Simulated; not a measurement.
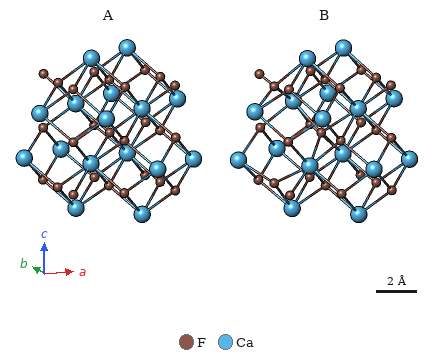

Two geometries of a defect cell of composition F₆₃Ca₃₂ (cell charge +1), drawn at one scale. One is the start of a relaxation, the other its converged end. The picture is a ball-and-stick view of the atoms within 5.0 Å of the atom that moves most (axes of the cell of the calculation (origin shifted)), seen slightly off an axis.

These are results of an electronic-structure code, DFT, PBEsol, PAW, plane waves, not measurements. Settings: plane-wave cutoff 420 eV; k-point mesh 1 × 1 × 1; mesh shifted by (0.25, 0.25, 0.25); no spin polarisation; atoms relaxed in a fixed cell; force threshold 0.03 eV/Å; at most 80 steps.

**Which of the two is the end point?**

Structure B is the relaxed one. Over 3 geometry steps the energy falls by 1.586 eV per cell of the calculation. Largest force component: 1.3 eV/Å at the start, 0.023 eV/Å at the end. An F atom moves most: 0.23 Å roughly along [−3 1 0]. By element the largest moves are F 0.23 Å, Ca 0.20 Å. The lattice vectors keep their values. Among the contacts that change: Ca–F 2.299 → 2.477 Å, Ca–F 2.325 → 2.478 Å, Ca–F 2.354 → 2.483 Å, Ca–F 2.366 → 2.245 Å. Among the angles between lasting bonds that change: Ca–F–Ca 108.0° → 126.7°, Ca–F–Ca 109.6° → 101.9°, Ca–F–Ca 112.0° → 106.4°.

Limits of the set-up: the cell is charged, on a uniform background, and energies carry no finite-size correction.

Timing: the PBEsol relaxation behind this (95 atoms in its input) took 6.4 s of wall time on one NVIDIA GB300 GPU, with 8 threads of Arm Neoverse V2. Launch command: `dft run in.yaml --threads 8 --pin off --max-ram 118750MiB --runs-dir r --events-out ev --progress --plain --backend cuda --devices 0,`. The host was shared with other jobs. The program was a development build.
